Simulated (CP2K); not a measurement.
**CH4OZn (SMILES [CH3][Zn][OH]): GFN1-xTB**

Aim: the energy change on altering one bond length of CH4OZn at GFN1-xTB, from 2 runs. 

The calculation is run with CP2K 2026.2.

4 further runs of the same task are left out: 3 that didn't finish, 1 set aside as unsound or not needed. Runs told in other sessions of the task aren't counted.

## (1) The molecule

The species is CH4OZn (7 atoms), meant as a singlet with charge 0. As SMILES, `[CH3][Zn][OH]`. The coordinates come from a PBE0-D4/def2-TZVP relaxation.

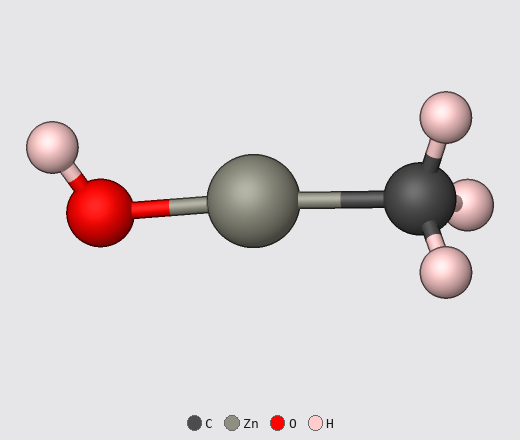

Viewed from a chosen angle; carbon dark grey, zinc grey, oxygen red, hydrogen pink.

## (2) A single-point energy at GFN1-xTB

Input file molecule.xyz:

```xyz
7

C     -0.984000     0.656300    -0.330100
Zn     0.573500    -0.400800     0.047300
O      2.028700    -1.399800     0.276400
H     -1.755800     0.047700    -0.805700
H     -0.734800     1.481900    -0.999900
H     -1.397000     1.075000     0.590000
H      2.330400    -1.528500     1.176300
```

Input file molecule.inp:

```
&GLOBAL
  PROJECT molecule
  RUN_TYPE ENERGY
  PRINT_LEVEL MEDIUM
&END GLOBAL
&FORCE_EVAL
  METHOD Quickstep
  &DFT
    &QS
      METHOD XTB
      EPS_DEFAULT 1.0E-10
      &XTB
        GFN_TYPE TBLITE
        &TBLITE
          METHOD GFN1
        &END TBLITE
        CHECK_ATOMIC_CHARGES F
      &END XTB
    &END QS
    &POISSON
      PERIODIC NONE
      POISSON_SOLVER ANALYTIC
    &END POISSON
    &SCF
      SCF_GUESS ATOMIC
      EPS_SCF 1.0E-06
      MAX_SCF 150
      ADDED_MOS 2
      &DIAGONALIZATION
        ALGORITHM STANDARD
      &END DIAGONALIZATION
      &MIXING
        METHOD DIRECT_P_MIXING
        ALPHA 0.4
      &END MIXING
      &SMEAR ON
        METHOD FERMI_DIRAC
        ELECTRONIC_TEMPERATURE [K] 300
      &END SMEAR
    &END SCF
    &PRINT
      &MOMENTS
        PERIODIC F
        REFERENCE COM
        MAX_MOMENT 1
      &END MOMENTS
      &MO ON
        ENERGIES T
        OCCUPATION_NUMBERS T
        NDIGITS 6
        &EACH
          QS_SCF 0
        &END EACH
        ADD_LAST NUMERIC
      &END MO
      &HIRSHFELD OFF
      &END HIRSHFELD
    &END PRINT
  &END DFT
  &SUBSYS
    &CELL
      ABC 14.1 13 12.2
      PERIODIC NONE
    &END CELL
    &TOPOLOGY
      COORD_FILE_NAME molecule.xyz
      COORD_FILE_FORMAT XYZ
      &CENTER_COORDINATES
      &END CENTER_COORDINATES
    &END TOPOLOGY
  &END SUBSYS
&END FORCE_EVAL
```

Run with:

```console
$ OMP_NUM_THREADS=1 cp2k.psmp -i molecule.inp > molecule.out 2>&1
```

Log:

```text
CP2K| version string:                                       CP2K version 2026.2
[...]
 GLOBAL| Method name                                                        CP2K
[...]
 GLOBAL| Run type                                                         ENERGY
[...]
                             - Atoms:                                          7
[...]
                             - Spherical basis functions:                     20
[...]
 Number of electrons:                                                         16
[...]
  *** SCF run converged in    26 steps ***
[...]
  Fermi energy:                                                -0.25160533484832
[...]
 TB_DIPOLE| Moment [Debye]         -1.82095421       1.37179248       1.03465345
 TB_DIPOLE| Derivative [a.u.]       0.00000000       0.00000000       0.00000000
[...]
 ENERGY| Total FORCE_EVAL ( QS ) energy [hartree]             -9.727333873523579
[...]
```

Run time: 0.3 s. Hardware: 1 thread of Arm Neoverse V1, shared host.

## (3) The distorted shape

Input file molecule.xyz:

```xyz
7

C     -1.711623     1.155816    -0.444654
Zn    -0.154123     0.098716    -0.067254
O      2.028700    -1.399800     0.276400
H     -2.483423     0.547216    -0.920254
H     -1.462423     1.981416    -1.114454
H     -2.124623     1.574516     0.475446
H      2.330400    -1.528500     1.176300
```

Input file calc.inp:

```
&GLOBAL
  PROJECT_NAME calc
  RUN_TYPE ENERGY
  PRINT_LEVEL MEDIUM
&END GLOBAL

&FORCE_EVAL
  METHOD QUICKSTEP
  &DFT
    CHARGE 0
    MULTIPLICITY 1
    &QS
      METHOD XTB
      EPS_DEFAULT 1.0E-10
      &XTB
        GFN_TYPE TBLITE
        &TBLITE
          METHOD GFN1
        &END TBLITE
        CHECK_ATOMIC_CHARGES F
      &END XTB
    &END QS
    &POISSON
      PERIODIC NONE
      POISSON_SOLVER ANALYTIC
    &END POISSON
    &SCF
      SCF_GUESS ATOMIC
      EPS_SCF 1.0E-06
      MAX_SCF 150
      ADDED_MOS 2
      &DIAGONALIZATION
        ALGORITHM STANDARD
      &END DIAGONALIZATION
      &MIXING
        METHOD DIRECT_P_MIXING
        ALPHA 0.4
      &END MIXING
      &SMEAR ON
        METHOD FERMI_DIRAC
        ELECTRONIC_TEMPERATURE [K] 300
      &END SMEAR
    &END SCF
    # extra output
    &PRINT
      &MOMENTS
        PERIODIC F
        REFERENCE COM
        MAX_MOMENT 1
      &END MOMENTS
      &MO ON
        ENERGIES T
        OCCUPATION_NUMBERS T
        NDIGITS 6
        &EACH
          QS_SCF 0
        &END EACH
        ADD_LAST NUMERIC
      &END MO
      &HIRSHFELD OFF
      &END HIRSHFELD
    &END PRINT
  &END DFT
  &SUBSYS
    # vacuum box
    &CELL
      ABC [angstrom] 14.8 13.5 12.3
      PERIODIC NONE
    &END CELL
    &TOPOLOGY
      COORD_FILE_NAME molecule.xyz
      COORD_FILE_FORMAT XYZ
      &CENTER_COORDINATES
      &END CENTER_COORDINATES
    &END TOPOLOGY
  &END SUBSYS
&END FORCE_EVAL
```

Run with:

```console
$ OMP_NUM_THREADS=1 cp2k.psmp calc.inp > calc.out
```

Log:

```text
CP2K| version string:                                       CP2K version 2026.2
[...]
 GLOBAL| Method name                                                        CP2K
[...]
 GLOBAL| Run type                                                         ENERGY
[...]
                             - Atoms:                                          7
[...]
                             - Spherical basis functions:                     20
[...]
 Number of electrons:                                                         16
[...]
  *** SCF run converged in    29 steps ***
[...]
  Fermi energy:                                                -0.34376195661976
[...]
 TB_DIPOLE| Moment [Debye]         -4.85606175       3.43694356       0.35579020
 TB_DIPOLE| Derivative [a.u.]       0.00000000       0.00000000       0.00000000
[...]
 ENERGY| Total FORCE_EVAL ( QS ) energy [hartree]             -9.678072839037316
[...]
```

It took 0.3 s on 1 thread of Arm Neoverse V1, shared host.

## (4) What came out

At GFN1-xTB:

```
                                                          quantity         value
                                         first shape: total energy   -9.72733 Eh
            first shape: dipole moment (from atomic charges alone)        2.50 D
                                          first shape: HOMO energy     -11.19 eV
                                          first shape: LUMO energy      -5.95 eV
                                        first shape: HOMO–LUMO gap       5.24 eV
                                    first shape: dispersion energy  -3.41 kJ/mol
                                     distorted shape: total energy   -9.67807 Eh
        distorted shape: dipole moment (from atomic charges alone)        5.96 D
                                      distorted shape: HOMO energy     -10.45 eV
                                      distorted shape: LUMO energy      -8.46 eV
                                    distorted shape: HOMO–LUMO gap       1.99 eV
                                distorted shape: dispersion energy  -3.27 kJ/mol
energy change with the Zn2–O3 bond stretched from 1.780 to 2.670 Å      1.340 eV
```

What this shows: With the Zn2–O3 bond stretched from 1.780 to 2.670 Å the energy rises by 1.34 eV (31 kcal/mol). The first shape isn't relaxed at this level, so the change isn't measured from a minimum. A restricted reference can't describe the breaking bond well at this length. The dipole (first shape) comes from point charges on the atoms alone, without atomic dipoles, so it is partial. The dipole (distorted shape) comes from point charges on the atoms alone, without atomic dipoles, so it is partial.
